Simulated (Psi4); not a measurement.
**CH₆Sn: single-point calculation**

CH₆Sn, SMILES [CH3][SnH3], computed with B3LYP/def2-TZVP, RKS, dispersion D3(BJ), core potentials def2 (Psi4 1.11).

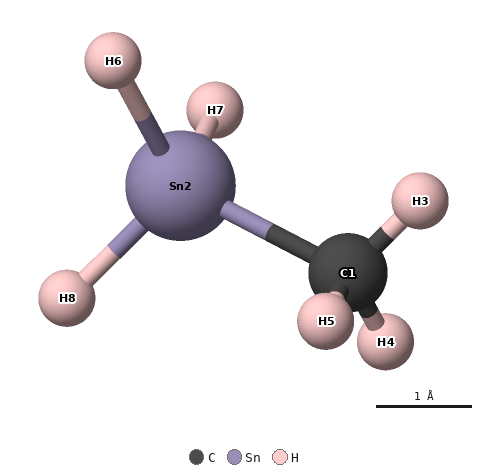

Fig. 1: The input geometry (ball-and-stick view, seen at a tilt; atoms are numbered from 1 in the order of the input). Sticks mark near contacts. Bond lengths as drawn: C–H 1.09 Å, C–Sn 2.14 Å and H–Sn 1.71 to 1.97 Å.

### The input (calc.in)
```
memory 1.6 GB

molecule system {
  0 1
  C      1.258376     0.185031    -0.035667
  Sn    -0.755524    -0.511469     0.157033
  H      1.464376     0.445331    -1.073867
  H      1.953176    -0.593569     0.278933
  H      1.408476     1.066831     0.587233
  H     -2.012000     0.886800    -0.417500
  H     -0.992824    -1.898769    -0.812867
  H     -1.084824    -0.913869     1.785333
  symmetry c1
}

set globals {
  basis def2-TZVP
}

e_tot, wfn = energy("b3lyp-d3bj", return_wfn=True)
print_variables()
```

Run as:
```bash
psi4 calc.in calc.out -n 1
```

### The program's output
```
Psi4 1.11 release

   => Loading Basis Set <=

    Name: DEF2-TZVP
    Role: ORBITAL
    Keyword: BASIS

    !!!  WARNING: ECP capability is in beta. Please check occupations closely.  !!!

   => B3LYP-D3(BJ): Empirical Dispersion <=

        s6 =       1.000000
        s8 =       1.988900
        a1 =       0.398100
        a2 =       4.421100

         ---------------------------------------------------------
                                   SCF
                              RKS Reference
                        1 Threads,   1525 MiB Core
         ---------------------------------------------------------

  ==> Geometry <==

    Molecular point group: c1
    Full point group: C1

    Geometry (in Angstrom), charge = 0, multiplicity = 1:

       Center              X                  Y                   Z               Mass
    ------------   -----------------  -----------------  -----------------  -----------------
         C            1.800215770663     0.620851105419    -0.171590857019    12.000000000000
         SN          -0.213684229337    -0.075648894581     0.021109142981   119.902201630000
         H            2.006215770663     0.881151105419    -1.209790857019     1.007825032230
         H            2.495015770663    -0.157748894581     0.143009142981     1.007825032230
         H            1.950315770663     1.502651105419     0.451309142981     1.007825032230
         H           -1.470160229337     1.322620105419    -0.553423857019     1.007825032230
         H           -0.450984229337    -1.462948894581    -0.948790857019     1.007825032230
         H           -0.542984229337    -0.478048894581     1.649409142981     1.007825032230

  Running in c1 symmetry.

  Rotational constants: A =      1.42888  B =      0.22935  C =      0.22677 [cm^-1]
  Rotational constants: A =  42836.73813  B =   6875.66822  C =   6798.44631 [MHz]
  Nuclear repulsion =   79.495411052041192

  Charge       = 0
  Multiplicity = 1
  Electrons    = 34
  Nalpha       = 17
  Nbeta        = 17

  ==> Algorithm <==

  SCF Algorithm Type is DF.
  DIIS enabled.
  MOM disabled.
  Fractional occupation disabled.
  Guess Type is SAD.
  Energy threshold   = 1.00e-06
  Density threshold  = 1.00e-06
  Integral threshold = 1.00e-12

  ==> Primary Basis <==

  Basis Set: DEF2-TZVP
    Blend: DEF2-TZVP
    Number of shells: 51
    Number of basis functions: 117
    Number of Cartesian functions: 131
    Spherical Harmonics?: true
    Max angular momentum: 3

  Core potential: DEF2-TZVP
    Number of shells: 4
    Number of ECP primitives: 18
    Number of ECP core electrons: 28
    Max angular momentum: 3

  ==> DFT Potential <==

   => LibXC <=

    Version 7.1.2

   => Composite Functional: B3LYP-D3BJ2B <=

    B3LYP-d3bj2b Hyb-GGA Exchange-Correlation Functional

    Deriv               =              1
    GGA                 =           TRUE
    Meta                =          FALSE

    Exchange Hybrid     =           TRUE
    MP2 Hybrid          =          FALSE

   => Exchange Functionals <=

    0.0800   Slater exchange
    0.7200         Becke 88

   => Exact (HF) Exchange <=

    0.2000               HF

   => Correlation Functionals <=

    0.1900   Vosko, Wilk & Nusair (VWN5_RPA)
    0.8100   Lee, Yang & Parr

   => LibXC Density Thresholds  <==

    XC_HYB_GGA_XC_B3LYP:  1.00E-15

   => Molecular Quadrature <=

    Radial Scheme          =       TREUTLER
    Pruning Scheme         =           NONE
    Nuclear Scheme         =       TREUTLER

    Blocking Scheme        =         OCTREE
    BS radius alpha        =              1
    Pruning alpha          =              1
    Radial Points          =             75
    Spherical Points       =            302
    Total Points           =         174459
    Total Blocks           =           1339
    Max Points             =            256
    Max Functions          =            116
    Weights Tolerance      =       1.00E-15

   => Loading Basis Set <=

    Name: (DEF2-TZVP AUX)
    Role: JKFIT
    Keyword: DF_BASIS_SCF

  ==> Integral Setup <==

  DFHelper Memory: AOs need 0.045 GiB; user supplied 0.632 GiB.
  SCF_SUBTYPE=INCORE selected. In-core MEM_DF algorithm will be used.
  Using in-core AOs.

  ==> MemDFJK: Density-Fitted J/K Matrices <==

    J tasked:                   Yes
    K tasked:                   Yes
    wK tasked:                   No
    Memory [MiB]:               647
    Algorithm:                 Core
    Schwarz Cutoff:           1E-12
    Mask sparsity (%):       0.4529
    Fitting Condition:        1E-10

   => Auxiliary Basis Set <=

  Basis Set: (DEF2-TZVP AUX)
    Blend: DEF2-UNIVERSAL-JKFIT
    Number of shells: 107
    Number of basis functions: 401
    Number of Cartesian functions: 518
    Spherical Harmonics?: true
    Max angular momentum: 5

  Cached 100.0% of DFT collocation blocks in 0.486 [GiB].

  Minimum eigenvalue in the overlap matrix is 1.1119393135E-03.
  Reciprocal condition number of the overlap matrix is 1.6052116412E-04.
    Using symmetric orthogonalization.

  ==> Pre-Iterations <==

  SCF Guess: Superposition of Atomic Densities via on-the-fly atomic UHF (no occupation information).

 WARNING: Atomic UHF is not converging! Try casting from a smaller basis or call Rob at CCMST.
   -------------------------
    Irrep   Nso     Nmo
   -------------------------
     A        117     117
   -------------------------
    Total     117     117
   -------------------------

  ==> Iterations <==

                           Total Energy        Delta E     RMS |[F,P]|

   @DF-RKS iter SAD:  -254.52276331304901   -2.54523e+02   0.00000e+00
   @DF-RKS iter   1:  -255.57871428208725   -1.05595e+00   8.61701e-03 ADIIS/DIIS
   @DF-RKS iter   2:  -255.18564575781639    3.93069e-01   1.04894e-02 ADIIS/DIIS
   @DF-RKS iter   3:  -256.07165481693204   -8.86009e-01   1.20518e-03 ADIIS/DIIS
   @DF-RKS iter   4:  -256.07966641201915   -8.01160e-03   6.35953e-04 ADIIS/DIIS
   @DF-RKS iter   5:  -256.08167559207448   -2.00918e-03   1.04482e-04 ADIIS/DIIS
   @DF-RKS iter   6:  -256.08173282557675   -5.72335e-05   2.68216e-05 DIIS
   @DF-RKS iter   7:  -256.08173734143395   -4.51586e-06   3.39161e-06 DIIS
   @DF-RKS iter   8:  -256.08173745599800   -1.14564e-07   6.74400e-07 DIIS
  Energy and wave function converged.

  ==> Post-Iterations <==

   Electrons on quadrature grid:
      Ntotal   =   33.9999995403 ; deviation = -4.597e-07

    Orbital Energies [Eh]
    ---------------------

    Doubly Occupied:

       1A    -10.173052     2A     -5.093717     3A     -3.434533
       4A     -3.433754     5A     -3.432986     6A     -1.018716
       7A     -1.018252     8A     -1.016557     9A     -1.013860
      10A     -1.013840    11A     -0.696899    12A     -0.497731
      13A     -0.415249    14A     -0.415003    15A     -0.321877
      16A     -0.308206    17A     -0.296784

    Virtual:

      18A     -0.010116    19A     -0.000221    20A      0.031002
      21A      0.035975    22A      0.070776    23A      0.080179
      24A      0.082427    25A      0.119828    26A      0.122265
      27A      0.142494    28A      0.171794    29A      0.171800
      30A      0.193201    31A      0.251857    32A      0.252063
      33A      0.279287    34A      0.312435    35A      0.315433
      36A      0.363846    37A      0.392262    38A      0.424185
      39A      0.445498    40A      0.451497    41A      0.453821
      42A      0.460376    43A      0.580284    44A      0.619071
      45A      0.620793    46A      0.672581    47A      0.687387
      48A      0.690343    49A      0.714655    50A      0.829493
      51A      0.852023    52A      0.904819    53A      0.941041
      54A      0.942069    55A      0.965574    56A      1.031641
      57A      1.051769    58A      1.052986    59A      1.119257
      60A      1.129512    61A      1.155443    62A      1.165450
      63A      1.242833    64A      1.480488    65A      1.519211
      66A      1.525551    67A      1.527250    68A      1.591905
      69A      1.601575    70A      1.647800    71A      1.686243
      72A      1.710826    73A      1.727161    74A      1.800388
      75A      1.869658    76A      1.871964    77A      1.959993
      78A      2.020660    79A      2.109203    80A      2.131220
      81A      2.148519    82A      2.210075    83A      2.213255
      84A      2.355048    85A      2.357907    86A      2.374933
      87A      2.378971    88A      2.422937    89A      2.435290
      90A      2.459473    91A      2.510973    92A      2.525799
      93A      2.568023    94A      2.568198    95A      2.610542
      96A      2.776433    97A      2.793144    98A      2.838238
      99A      3.082046   100A      3.083204   101A      3.170216
     102A      3.260189   103A      3.266126   104A      3.333682
     105A      3.466558   106A      3.514238   107A      3.515460
     108A      3.766118   109A      4.203332   110A      4.204953
     111A      4.383595   112A     22.103552   113A     36.364034
     114A     36.824449   115A     36.885263   116A     37.055123
     117A    112.881205

    Final Occupation by Irrep:
              A
    DOCC [    17 ]
    NA   [    17 ]
    NB   [    17 ]

  @DF-RKS Final Energy:  -256.08173745599800

   => Energetics <=

    Nuclear Repulsion Energy =             79.4954110520411916
    One-Electron Energy =                -589.1524232125510707
    Two-Electron Energy =                 274.4502591450215618
    DFT Exchange-Correlation Energy =     -20.8670119619010102
    Empirical Dispersion Energy =          -0.0079724786086960
    VV10 Nonlocal Energy =                  0.0000000000000000
    Total Energy =                       -256.0817374559980522

Computation Completed

Properties will be evaluated at   0.000000,   0.000000,   0.000000 [a0]

Properties computed using the SCF density matrix

 Multipole Moments:

 ------------------------------------------------------------------------------------
     Multipole            Electronic (a.u.)      Nuclear  (a.u.)        Total (a.u.)
 ------------------------------------------------------------------------------------

 L = 1.  Multiply by 2.5417464519 to convert [e a0] to [Debye]
 Dipole X            :        -18.6200113           19.0629150            0.4429037
 Dipole Y            :         -6.9716570            6.9324727           -0.0391843
 Dipole Z            :          1.9833471           -1.9528848            0.0304623
 Magnitude           :                                                    0.4456760

 ------------------------------------------------------------------------------------

	total time  =         14 seconds =       0.23 minutes

  Variable Map:
  ----------------------------------------------------------------------------
  "B3LYP-D3(BJ) DISPERSION CORRECTION ENERGY" =>      -0.007972478609
  "CURRENT ENERGY"                            =>    -256.081737455998
  "CURRENT REFERENCE ENERGY"                  =>    -256.081737455998
  "DD SOLVATION ENERGY"                       =>       0.000000000000
  "DFT FUNCTIONAL TOTAL ENERGY"               =>    -256.073764977389
  "DFT TOTAL ENERGY"                          =>    -256.081737455998
  "DFT VV10 ENERGY"                           =>       0.000000000000
  "DFT XC ENERGY"                             =>     -20.867011961901
  "DISPERSION CORRECTION ENERGY"              =>      -0.007972478609
  "GRID ELECTRONS ALPHA"                      =>      16.999999770174
  "GRID ELECTRONS BETA"                       =>      16.999999770174
  "GRID ELECTRONS TOTAL"                      =>      33.999999540348
  "NUCLEAR REPULSION ENERGY"                  =>      79.495411052041
  "ONE-ELECTRON ENERGY"                       =>    -589.152423212551
  "PCM POLARIZATION ENERGY"                   =>       0.000000000000
  "PE ENERGY"                                 =>       0.000000000000
  "SCF ITERATION ENERGY"                      =>    -256.081737455998
  "SCF ITERATIONS"                            =>       8.000000000000
  "SCF TOTAL ENERGY"                          =>    -256.081737455998
  "TWO-ELECTRON ENERGY"                       =>     274.450259145022
  "XC GRID RADIAL POINTS"                     =>      75.000000000000
  "XC GRID SPHERICAL POINTS"                  =>     302.000000000000
  "XC GRID TOTAL POINTS"                      =>  174459.000000000000

  Array Variable Map:
  ----------------------------------------------------------------------------
  "CURRENT DIPOLE"                            =>       0.442903727104 ... 0.030462317728 1 by 3
  "SCF DIPOLE"                                =>       0.442903727104 ... 0.030462317728 1 by 3
  "SCF TOTAL ENERGIES"                        =>    -254.522763313049 ... -256.081737455998 1 by 9

    Psi4 run time: 0:00:14.03
```

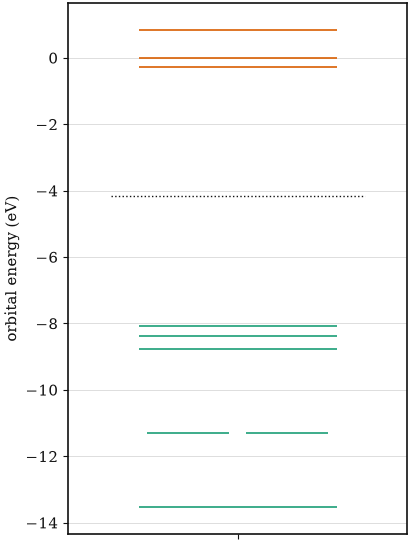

Fig. 2: Orbital energies near the frontier; the dotted line parts filled from empty levels, and levels within 0.02 eV of each other stand side by side. Highest filled −8.08 eV, lowest empty −0.28 eV, 7.80 eV apart.

### Results in brief

```csv
quantity,value
outcome,converged
total energy,−256.081737 hartree
dispersion energy,−0.007972 hartree
basis functions,117
HOMO,−8.08 eV
LUMO,−0.28 eV
dipole moment,1.13 D
hardware,"1 thread of Intel Xeon @ 2.50GHz (Skylake/Cascade Lake), 176 GiB of memory available, shared host"
wall time,16 s
peak memory,0.76 GiB
```
